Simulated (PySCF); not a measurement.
```xyz
19

C    -1.1858   -2.2950   -0.5758
C    -1.2452   -1.2509    0.0073
C    -1.3495    0.0262    0.6790
C    -1.9923    1.0765   -0.2321
S    -0.3139    1.6862   -0.7619
O    -0.2056    3.1201   -0.5033
C     0.0043    0.7423    0.8190
Si    1.6242   -0.2518    0.8535
C     2.1189   -0.6034   -0.9407
H    -1.1254   -3.2174   -1.0717
H    -1.8684   -0.1244    1.6326
H    -2.6134    0.6998   -1.0410
H    -2.5041    1.8648    0.3133
H    -0.0478    1.4790    1.6194
H     1.3882   -1.4887    1.6060
H     2.6405    0.5661    1.5244
H     1.3389   -1.1460   -1.4670
H     2.3002    0.3226   -1.4800
H     3.0266   -1.1967   -0.9886
```

Geometry: GFN2-xTB.

All numbers below come from PBE0/pcSseg-1, SCF density, gas phase, non-relativistic in PySCF.

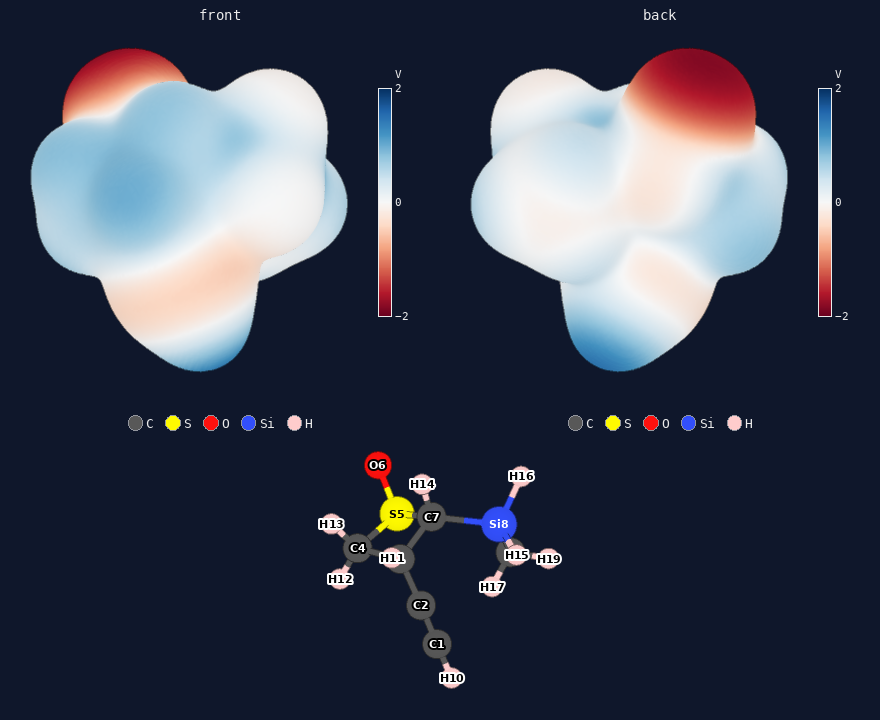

C₆H₁₀OSSi. The molecular electrostatic potential painted on the density surface at 0.001 e/bohr³, seen from the front and from behind; the colour scale runs from red (negative) to blue (positive). The bare structure is drawn below in the same view.

Question: Where is the surface potential most negative and most positive?

Answer: The most negative region (about −1.8 V) lies over O6, the most positive (about +1.4 V) over H10. O6 is a likely acceptor of a hydrogen bond.

Question: How polar is the molecule by this calculation?

Answer: Its dipole moment is 3.33 D.

Cost: the PBE0/pcSseg-1 NMR shielding run behind this (19 atoms in its input) took 64 s (wall time) on one thread of Arm Neoverse V1, with a peak memory of 0.98 GiB. The host was shared with other jobs.
